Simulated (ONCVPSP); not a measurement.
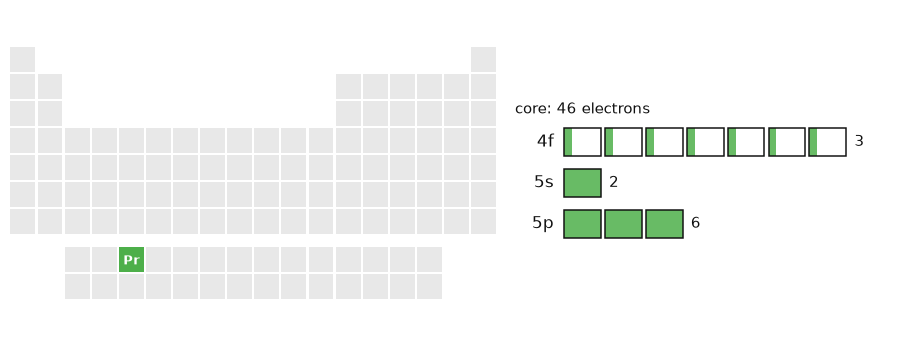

Left, the place of praseodymium in the periodic table; right, the valence shells of the reference configuration: a box for each of the 2l + 1 orbitals, shaded by the share of the shell that is filled, with the electron count at the right.

# Pseudopotential generation: Pr (part 1 of 2)

Praseodymium (Pr, Z = 59), core [Kr] 4d10, reference valence 4f3 5s2 5p6 (an ion of charge +2), valence charge 13. Computed at this level: ONCV potential, PBE, fully relativistic, made with ONCVPSP 4.0.1.

## Input file
```
# ATOM AND REFERENCE CONFIGURATION
# atsym  z   nc   nv     iexc    psfile
  Pr 59.00    9    3        4      upf
#
#   n    l    f
    1    0    2.00
    2    0    2.00
    2    1    6.00
    3    0    2.00
    3    1    6.00
    3    2   10.00
    4    0    2.00
    4    1    6.00
    4    2   10.00
    4    3    3.00
    5    0    2.00
    5    1    6.00
#
# PSEUDOPOTENTIAL AND OPTIMIZATION
# lmax
    3
#
#   l,   rc,      ep,       ncon, nbas, qcut
    0    2.50    0.00    3    6    6.10
    1    2.10    0.00    4    7    6.80
    2    2.60    0.02    3    6    3.50
    3    1.25    0.00    4    9   15.80
#
# LOCAL POTENTIAL
# lloc, lpopt,  rc(5),   dvloc0
    4    5    0.95    6.00
#
# VANDERBILT-KLEINMAN-BYLANDER PROJECTORs
# l, nproj, debl
    0    2    3.20
    1    2    1.00
    2    2    0.50
    3    2    4.50
#
# MODEL CORE CHARGE
# icmod, fcfact, rcfact
    3    3.25    1.45
#
# LOG DERIVATIVE ANALYSIS
# epsh1, epsh2, depsh
   -3.00    5.00    0.02
#
# OUTPUT GRID
# rlmax, drl
    6.00    0.01
#
# TEST CONFIGURATIONS
# ncnf
    4
# nvcnf
#   n    l    f
    4
    4    3    3.00
    5    0    2.00
    5    1    6.00
    6    0    2.00
#
    4
    4    3    3.00
    5    0    2.00
    5    1    6.00
    6    0    1.00
#
    3
    4    3    2.00
    5    0    2.00
    5    1    6.00
#
    4
    4    3    2.00
    5    0    2.00
    5    1    6.00
    6    0    2.00
#
```

Hardware: 1 CPU thread, shared host.

Run as:
```bash
oncvpspr.x < Pr.dat > Pr.out
```

## The program's output (extracts)
```
ONCVPSP  (Optimized Norm-Conservinng Vanderbilt PSeudopotential)
relativistic version 4.0.1

#   n    l    f        energy (Ha)
    1    0    2.00    -1.5358475D+03
    2    0    2.00    -2.4736016D+02
    2    1    6.00    -2.1607043D+02    -2.3379299D+02
    3    0    2.00    -5.3727025D+01
    3    1    6.00    -4.4448874D+01    -4.7960292D+01
    3    2   10.00    -3.3636890D+01    -3.4393674D+01
    4    0    2.00    -1.1049830D+01
    4    1    6.00    -8.1371621D+00    -8.8924531D+00
    4    2   10.00    -4.4647660D+00    -4.5972247D+00
    4    3    3.00    -5.0270548D-01    -5.1546685D-01
    5    0    2.00    -1.9001750D+00
    5    1    6.00    -1.2228390D+00    -1.3262613D+00

Reference configufation results
  iterations    27
  all-electron total energy (Ha)   -9.24201057D+03

Begin loop to  construct optimized pseudo wave functions
and semi-local pseudopoentials for all angular momenta

WARNING wellstate: moderately localized bound state found for n= 6 l=  0
WARNING scattering state with energy  0.05000000
WARNING will be used for the first projector

   Wellstate for l =  0  n =  7 kap= -1
     eigenvalue =   0.0500
     asymptotic potential =   0.5500
     half-point radius =  6.1721

Calculating optimized projector #   1

 for l=   0

    Fraction of norm inside rc  0.961627
    Optimizing pswf for qcut=   6.09 a_B^-1,  ecut=  18.57 Ha
    Residual kinetic energy error=  8.81D-08 Ha

    Energy error per electron        Cutoff
         Ha          eV             Ha
         0.01000     0.27211        6.91
         0.00100     0.02721        9.61
         0.00010     0.00272       11.62
         0.00001     0.00027       13.25

Calculating optimized projector #   2

 for l=   0

    Fraction of norm inside rc  0.108069
    Optimizing pswf for qcut=   6.09 a_B^-1,  ecut=  18.57 Ha
    Residual kinetic energy error=  1.13D-08 Ha

    Energy error per electron        Cutoff
         Ha          eV             Ha
         0.01000     0.27211        6.42
         0.00100     0.02721        9.78
         0.00010     0.00272       12.31
         0.00001     0.00027       14.25

WARNING wellstate: negative energy specified for n= 6 l=  1
WARNING scattering state with energy  0.25000000
WARNING will be used for the first projector

   Wellstate for l =  1  n =  7 kap= -2
     eigenvalue =   0.2500
     asymptotic potential =   0.7500
     half-point radius =  6.0731

Calculating optimized projector #   1

 for l=   1

    Fraction of norm inside rc  0.737865
    Optimizing pswf for qcut=   6.79 a_B^-1,  ecut=  23.06 Ha
    Residual kinetic energy error=  2.34D-07 Ha

    Energy error per electron        Cutoff
         Ha          eV             Ha
         0.01000     0.27211        9.94
         0.00100     0.02721       14.18
         0.00010     0.00272       17.33
         0.00001     0.00027       19.63

Calculating optimized projector #   2

 for l=   1

    Fraction of norm inside rc  0.060440
    Optimizing pswf for qcut=   6.79 a_B^-1,  ecut=  23.06 Ha
    Residual kinetic energy error=  3.52D-07 Ha

    Energy error per electron        Cutoff
         Ha          eV             Ha
         0.01000     0.27211        6.73
         0.00100     0.02721       13.19
         0.00010     0.00272       16.92
         0.00001     0.00027       19.71

   Wellstate for l =  1  n =  7 kap=  1
     eigenvalue =  -0.3263

Calculating optimized projector #   1

 for l=   1

    Fraction of norm inside rc  0.784137
    Optimizing pswf for qcut=   6.79 a_B^-1,  ecut=  23.06 Ha
    Residual kinetic energy error=  2.85D-07 Ha

    Energy error per electron        Cutoff
         Ha          eV             Ha
         0.01000     0.27211        9.62
         0.00100     0.02721       14.21
         0.00010     0.00272       17.43
         0.00001     0.00027       19.74

Calculating optimized projector #   2

 for l=   1

    Fraction of norm inside rc  0.059557
    Optimizing pswf for qcut=   6.79 a_B^-1,  ecut=  23.06 Ha
    Residual kinetic energy error=  5.83D-07 Ha

    Energy error per electron        Cutoff
         Ha          eV             Ha
         0.01000     0.27211        4.59
         0.00100     0.02721       13.27
         0.00010     0.00272       17.18
         0.00001     0.00027       20.04

WARNING wellstate: moderately localized bound state found for n= 5 l=  2
WARNING scattering state with energy  0.05000000
WARNING will be used for the first projector

   Wellstate for l =  2  n =  6 kap= -3
     eigenvalue =   0.0500
     asymptotic potential =   0.5500
     half-point radius =  5.3241

   Wellstate for l =  2  n =  7 kap= -3
     eigenvalue =   0.5500
     asymptotic potential =   1.0500
     half-point radius =  6.1689

Calculating optimized projector #   1

 for l=   2

    Fraction of norm inside rc  0.196592
    Optimizing pswf for qcut=   3.50 a_B^-1,  ecut=   6.11 Ha
    Residual kinetic energy error=  8.56D-04 Ha

    Energy error per electron        Cutoff
         Ha          eV             Ha
         0.01000     0.27211        4.44
         0.00100     0.02721        6.00
         0.00010     0.00272       15.61
         0.00001     0.00027       21.97

Calculating optimized projector #   2

 for l=   2

    Fraction of norm inside rc  0.108365
    Optimizing pswf for qcut=   3.50 a_B^-1,  ecut=   6.11 Ha
    Residual kinetic energy error=  1.33D-03 Ha

    Energy error per electron        Cutoff
         Ha          eV             Ha
         0.01000     0.27211        4.69
         0.00100     0.02721        6.35
         0.00010     0.00272       10.51
         0.00001     0.00027       24.65

   Wellstate for l =  2  n =  5 kap=  2
     eigenvalue =   0.0200

   Wellstate for l =  2  n =  7 kap=  2
     eigenvalue =   0.0127

Calculating optimized projector #   1

 for l=   2

    Fraction of norm inside rc  0.604656
    Optimizing pswf for qcut=   3.50 a_B^-1,  ecut=   6.11 Ha
    Residual kinetic energy error=  8.26D-04 Ha

    Energy error per electron        Cutoff
         Ha          eV             Ha
         0.01000     0.27211        4.51
         0.00100     0.02721        5.98
         0.00010     0.00272       15.65
         0.00001     0.00027       25.40

Calculating optimized projector #   2

 for l=   2

    Fraction of norm inside rc  0.107788
    Optimizing pswf for qcut=   3.50 a_B^-1,  ecut=   6.11 Ha
    Residual kinetic energy error=  1.79D-03 Ha

    Energy error per electron        Cutoff
         Ha          eV             Ha
         0.01000     0.27211        4.82
         0.00100     0.02721        6.56
         0.00010     0.00272       10.76
         0.00001     0.00027       19.07

   Wellstate for l =  3  n =  7 kap= -4
     eigenvalue =   3.9973
     asymptotic potential =   4.4973
     half-point radius =  3.0805

Calculating optimized projector #   1

 for l=   3

    Fraction of norm inside rc  0.665721
    Optimizing pswf for qcut=  15.81 a_B^-1,  ecut= 124.93 Ha
    Residual kinetic energy error=  3.05D-07 Ha

    Energy error per electron        Cutoff
         Ha          eV             Ha
         0.01000     0.27211       77.27
         0.00100     0.02721       90.56
         0.00010     0.00272      101.23
         0.00001     0.00027      109.93

Calculating optimized projector #   2

 for l=   3

    Fraction of norm inside rc  0.050960
    Optimizing pswf for qcut=  15.81 a_B^-1,  ecut= 124.93 Ha
    Residual kinetic energy error=  3.25D-07 Ha

    Energy error per electron        Cutoff
         Ha          eV             Ha
         0.01000     0.27211       75.65
         0.00100     0.02721       91.64
         0.00010     0.00272      103.89
         0.00001     0.00027      113.35

   Wellstate for l =  3  n =  7 kap=  3
     eigenvalue =   3.9845

Calculating optimized projector #   1

 for l=   3

    Fraction of norm inside rc  0.674440
    Optimizing pswf for qcut=  15.81 a_B^-1,  ecut= 124.93 Ha
    Residual kinetic energy error=  2.90D-07 Ha

    Energy error per electron        Cutoff
         Ha          eV             Ha
         0.01000     0.27211       77.33
         0.00100     0.02721       90.52
         0.00010     0.00272      101.07
         0.00001     0.00027      109.59

Calculating optimized projector #   2

 for l=   3

    Fraction of norm inside rc  0.051303
    Optimizing pswf for qcut=  15.81 a_B^-1,  ecut= 124.93 Ha
    Residual kinetic energy error=  3.30D-07 Ha

    Energy error per electron        Cutoff
         Ha          eV             Ha
         0.01000     0.27211       75.77
         0.00100     0.02721       91.74
         0.00010     0.00272      103.97
         0.00001     0.00027      113.40

Construct Vanderbilt / Kleinmman-Bylander projectors

B matrix Hermiticity error, ll=  0  kap= -1
   1   2   -1.4606D-04

  Orthonormal projector coefficients  1.1945E+01  1.0024E+00

B matrix Hermiticity error, ll=  1  kap= -2
   1   2   -1.0139D-04

  Orthonormal projector coefficients  9.8503E+00  9.0307E-01

B matrix Hermiticity error, ll=  1  kap=  1
   1   2   -1.1224D-04

  Orthonormal projector coefficients  1.0078E+01  9.9079E-01

B matrix Hermiticity error, ll=  2  kap= -3
   1   2    2.0205D-05

  Orthonormal projector coefficients  8.6782E+00  1.8481E+00

B matrix Hermiticity error, ll=  2  kap=  2
   1   2   -5.4450D-05

  Orthonormal projector coefficients  8.0922E+00  1.2614E+00

B matrix Hermiticity error, ll=  3  kap= -4
   1   2    4.6140D-04

  Orthonormal projector coefficients -1.8174E+01 -5.1207E+00

B matrix Hermiticity error, ll=  3  kap=  3
   1   2    4.6731D-04

  Orthonormal projector coefficients -1.8250E+01 -5.1859E+00

 Orthonormal scalar projector coefficients, l =  1
  9.9152E+00  9.3983E-01  3.3412E-03  2.6529E-04

 Orthonormal spin-orbit projector coefficients, l =  1
 -5.6670E-01  3.4422E-01  2.0298E-02 -8.3442E-03

 Orthonormal scalar projector coefficients, l =  2
  8.3101E+00  1.5753E+00  1.7168E-01  8.2909E-05

 Orthonormal spin-orbit projector coefficients, l =  2
  1.0989E+00 -6.7414E-01  4.6729E-02 -2.3924E-03

 Orthonormal scalar projector coefficients, l =  3
 -1.8207E+01 -5.1487E+00 -2.6703E-06 -9.6450E-07

 Orthonormal spin-orbit projector coefficients, l =  3
  2.6243E-02  1.4860E-02 -5.0051E-04 -1.3743E-04

Model core correction analysis
  based on d2Exc/dn_idn_j

d2excae - all-electron derivatives

   -1.556521D-02   -1.141411D-02   -9.000690D-03
   -1.141396D-02   -2.026571D-02   -1.746748D-02
   -9.000582D-03   -1.746750D-02   -1.742653D-02

d2excps - pseudofunction derivatives with no core correction

   -5.687585D-02   -2.652756D-02   -1.575079D-02
   -2.653095D-02   -2.771377D-02   -2.384677D-02
   -1.575191D-02   -2.384680D-02   -2.446026D-02

rms 2nd derivative error    1.646879E-02

rmatch, rhocmatch    1.1121    4.9885

Teter function model core charge with specified parameters

d2excps - pseudofunction derivatives with core correction

   -3.565610D-02   -1.852811D-02   -1.240634D-02
   -1.852836D-02   -2.217285D-02   -2.040440D-02
   -1.240618D-02   -2.040419D-02   -2.215333D-02

rms 2nd derivative error    7.967249E-03

Pseudoatom total energy  -46.933505

Diagnostic tests using Vanderbilt-Kleinman-Bylander pseudopotentials
  relativistic with J = L +/- 1/2 projectors

   l  kap   rcore       rmatch      e in        delta e    norm test   slope test

   0  -1   2.5087962   2.5849687  -1.9001750   0.0000003   1.0001117   1.0001053
   0  -1   2.5087962   2.5849687   0.0500000   0.0000133   1.0001091   1.0001091

   1  -2   2.1092300   2.1732708  -1.2228390  -0.0000047   1.0000672   1.0000815
   1   1   2.1092300   2.1732708  -1.3262613  -0.0000013   1.0000769   1.0000793
   1  -2   2.1092300   2.1732708   0.2500000   0.0000035   1.0002878   1.0002878
   1   1   2.1092300   2.1732708   0.2321895   0.0000083   1.0002706   1.0002706

   2  -3   2.6004785   2.6794347   0.0500000  -0.0000101   1.0000876   1.0000876
   2   2   2.6004785   2.6794347  -0.4872569  -0.0000291   1.0000472   1.0000472
   2  -3   2.6004785   2.6794347   0.5500000   0.0000244   1.0001255   1.0001255
   2   2   2.6004785   2.6794347   0.5454945   0.0000215   1.0001449   1.0001449

   3  -4   1.2534287   1.2914855  -0.5027055  -0.0000003   1.0001418   1.0001646
   3   3   1.2534287   1.2914855  -0.5154668   0.0000542   1.0001729   1.0000095
   3  -4   1.2534287   1.2914855   3.9972945   0.0002425   1.0003329   1.0003329
   3   3   1.2534287   1.2914855   3.9951595   0.0002734   1.0003308   1.0003308

Diagnostic tests using Vanderbilt-Kleinman-Bylander pseudopotentials
  relativistic with scalar and spin-orbit non-local projectors

   l  kap   rcore       rmatch      e in        delta e    norm test   slope test

   0  -1   2.5087962   2.5849687  -1.9001750   0.0000003   1.0001117   1.0001053
   0  -1   2.5087962   2.5849687   0.0500000   0.0000133   1.0001091   1.0001091

   1  -2   2.1092300   2.1732708  -1.2228390  -0.0004573   1.0001213   0.9994890
   1   1   2.1092300   2.1732708  -1.3262613  -0.0004543   1.0001248   0.9996082
   1  -2   2.1092300   2.1732708   0.2500000  -0.0002284   1.0001214   1.0001214
   1   1   2.1092300   2.1732708   0.2321895  -0.0001150   1.0001317   1.0001317

   2  -3   2.6004785   2.6794347   0.0500000  -0.0000193   1.0000937   1.0000937
   2   2   2.6004785   2.6794347  -0.4872569  -0.0000330   1.0000512   1.0000512
   2  -3   2.6004785   2.6794347   0.5500000   0.0000101   1.0001285   1.0001285
   2   2   2.6004785   2.6794347   0.5454945   0.0000072   1.0001474   1.0001474

   3  -4   1.2534287   1.2914855  -0.5027055   0.0000002   1.0001419   1.0001657
   3   3   1.2534287   1.2914855  -0.5154668   0.0000547   1.0001730   1.0000105
   3  -4   1.2534287   1.2914855   3.9972945   0.0002426   1.0003329   1.0003329
   3   3   1.2534287   1.2914855   3.9951595   0.0002735   1.0003308   1.0003308

Ghost test for J = L + 1/2

 Testing for bound ghosts
   n   l    E NL Schr. Eq   E Basis Diag.   E Cutoff

       0                       -6.366566     20.51  WARNING - GHOST(-)
   1   0       -1.900175       -1.899870     20.51

   2   1       -1.222844       -1.222801     50.12

   3   2       -0.492503       -0.491892     27.18

   4   3       -0.502706       -0.493193    313.95

 Testing for highly-localized positive-energy ghosts
       l    <radius>/rc     E Basis Diag.   E Cutoff

       1        0.315500        1.618996     50.12  WARNING - GHOST(+)

Ghost test for J = L - 1/2

 Testing for bound ghosts
   n   l    E NL Schr. Eq   E Basis Diag.   E Cutoff

       0                       -6.366566     20.51  WARNING - GHOST(-)
   1   0       -1.900175       -1.899870     20.51

   2   1       -1.326263       -1.326232     50.12

   3   2       -0.501203       -0.500651     27.18

   4   3       -0.515413       -0.506551    313.95

 Testing for highly-localized positive-energy ghosts
       l    <radius>/rc     E Basis Diag.   E Cutoff

       1        0.340131        2.361149     50.12  WARNING - GHOST(+)

       2        0.764613        8.385439     27.18  WARNING - GHOST(+)

Test configuration 0

   n   l kap    f        eae           eps        diff
   1   0  -1  2.0000-1535.84754288
   2   0  -1  2.0000 -247.36016321
   2   1  -2  4.0000 -216.07043164
   2   1   1  2.0000 -233.79299439
   3   0  -1  2.0000  -53.72702508
   3   1  -2  4.0000  -44.44887396
   3   1   1  2.0000  -47.96029160
   3   2  -3  6.0000  -33.63688994
   3   2   2  4.0000  -34.39367401
   4   0  -1  2.0000  -11.04983014
   4   1  -2  4.0000   -8.13716207
   4   1   1  2.0000   -8.89245313
   4   2  -3  6.0000   -4.46476595
   4   2   2  4.0000   -4.59722466
   4   3  -4  1.7143   -0.50270548   -0.50270583   -3.49E-07
   4   3   3  1.2857   -0.51546685   -0.51541268    5.42E-05
   5   0  -1  2.0000   -1.90017497   -1.90017466    3.09E-07
   5   1  -2  4.0000   -1.22283904   -1.22284377   -4.72E-06
   5   1   1  2.0000   -1.32626133   -1.32626261   -1.28E-06

    Total energies and differences
      AE_ref= -9.24201057E+03  AE_tst= -9.24201057E+03  dif=  0.00E+00
      PS_ref= -4.69335049E+01  PS_tst= -4.69335049E+01  dif= -3.55E-14
      PSP excitation error=  3.55E-14

Test configuration 1

psatom_r: WARNING lschvkbb convergence error n,l,kap,iter=   4   3  -4

1
ea(ii),et,emin,emax -7.604398E-02 -6.843958E-02 -6.843958E-02 -6.843958E-02

psatom_r: WARNING lschvkbb convergence error n,l,kap,iter=   4   3  -4

2
ea(ii),et,emin,emax -7.604398E-02 -6.843958E-02 -6.843958E-02 -6.843958E-02

psatom_r: WARNING lschvkbb convergence error n,l,kap,iter=   1   0  -1

2
ea(ii),et,emin,emax -1.461283E+00 -1.315155E+00 -1.315155E+00 -1.315155E+00

psatom_r: WARNING lschvkbb convergence error n,l,kap,iter=   2   1  -2

2
ea(ii),et,emin,emax -7.868878E-01 -7.081990E-01 -7.081990E-01 -7.081990E-01

psatom_r: WARNING lschvkbb convergence error n,l,kap,iter=   2   0  -1

2
ea(ii),et,emin,emax -1.515980E-01 -1.364382E-01 -1.364382E-01 -1.364382E-01
run_config_r: WARNING for fully non-local PS atom,
 WARNING no output for configuration 2

Test configuration 2

   n   l kap    f        eae           eps        diff
   1   0  -1  2.0000-1535.59375598
   2   0  -1  2.0000 -247.10813277
   2   1  -2  4.0000 -215.81825145
   2   1   1  2.0000 -233.54070062
   3   0  -1  2.0000  -53.47693700
   3   1  -2  4.0000  -44.19877189
   3   1   1  2.0000  -47.71011218
   3   2  -3  6.0000  -33.38660093
   3   2   2  4.0000  -34.14335393
   4   0  -1  2.0000  -10.79936575
   4   1  -2  4.0000   -7.88644076
   4   1   1  2.0000   -8.64187869
   4   2  -3  6.0000   -4.21373539
   4   2   2  4.0000   -4.34624196
   4   3  -4  1.7143   -0.25270211   -0.25219528    5.07E-04
   4   3   3  1.2857   -0.26530984   -0.26473255    5.77E-04
   5   0  -1  2.0000   -1.64736335   -1.64755187   -1.89E-04
   5   1  -2  4.0000   -0.97257068   -0.97266269   -9.20E-05
   5   1   1  2.0000   -1.07505238   -1.07514079   -8.84E-05
   6   0  -1  1.0000   -0.29689265   -0.29692900   -3.63E-05

    Total energies and differences
      AE_ref= -9.24201057E+03  AE_tst= -9.24240103E+03  dif= -3.90E-01
      PS_ref= -4.69335049E+01  PS_tst= -4.73239703E+01  dif= -3.90E-01
      PSP excitation error=  1.56E-06

Test configuration 3

   n   l kap    f        eae           eps        diff
   1   0  -1  2.0000-1536.47425208
   2   0  -1  2.0000 -248.01129894
   2   1  -2  4.0000 -216.71850164
   2   1   1  2.0000 -234.43916924
   3   0  -1  2.0000  -54.41147977
   3   1  -2  4.0000  -45.13288049
   3   1   1  2.0000  -48.64323295
   3   2  -3  6.0000  -34.31789966
   3   2   2  4.0000  -35.07419152
   4   0  -1  2.0000  -11.71270853
   4   1  -2  4.0000   -8.79173133
   4   1   1  2.0000   -9.55172089
   4   2  -3  6.0000   -5.10742895
   4   2   2  4.0000   -5.24161919
   4   3  -4  1.1429   -1.08761527   -1.09397157   -6.36E-03
   4   3   3  0.8571   -1.10233621   -1.10864372   -6.31E-03
   5   0  -1  2.0000   -2.40756139   -2.41847469   -1.09E-02
   5   1  -2  4.0000   -1.69204005   -1.68999372    2.05E-03
   5   1   1  2.0000   -1.80703267   -1.80657822    4.54E-04

    Total energies and differences
      AE_ref= -9.24201057E+03  AE_tst= -9.24121961E+03  dif=  7.91E-01
      PS_ref= -4.69335049E+01  PS_tst= -4.61397769E+01  dif=  7.94E-01
      PSP excitation error= -2.77E-03

Test configuration 4

   n   l kap    f        eae           eps        diff
   1   0  -1  2.0000-1535.90068147
   2   0  -1  2.0000 -247.44044399
   2   1  -2  4.0000 -216.14749576
   2   1   1  2.0000 -233.86801628
   3   0  -1  2.0000  -53.84294020
   3   1  -2  4.0000  -44.56434786
   3   1   1  2.0000  -48.07457424
   3   2  -3  6.0000  -33.74912799
   3   2   2  4.0000  -34.50537739
   4   0  -1  2.0000  -11.14587133
   4   1  -2  4.0000   -8.22507786
   4   1   1  2.0000   -8.98496333
   4   2  -3  6.0000   -4.54119332
   4   2   2  4.0000   -4.67532921
   4   3  -4  1.1429   -0.52572633   -0.52870186   -2.98E-03
   4   3   3  0.8571   -0.54025467   -0.54315028   -2.90E-03
   5   0  -1  2.0000   -1.84976540   -1.85882672   -9.06E-03
   5   1  -2  4.0000   -1.14186455   -1.13921057    2.65E-03
   5   1   1  2.0000   -1.25422954   -1.25293711    1.29E-03
   6   0  -1  2.0000   -0.35095928   -0.35156520   -6.06E-04

    Total energies and differences
      AE_ref= -9.24201057E+03  AE_tst= -9.24233639E+03  dif= -3.26E-01
      PS_ref= -4.69335049E+01  PS_tst= -4.72586626E+01  dif= -3.25E-01
      PSP excitation error= -6.61E-04
```

(Continued in part 2.) Outcome of the run: generated, with a ghost state.

Run time: the ONCVPSP run behind this took 6.4 s (wall time) on one thread (processor not recorded).
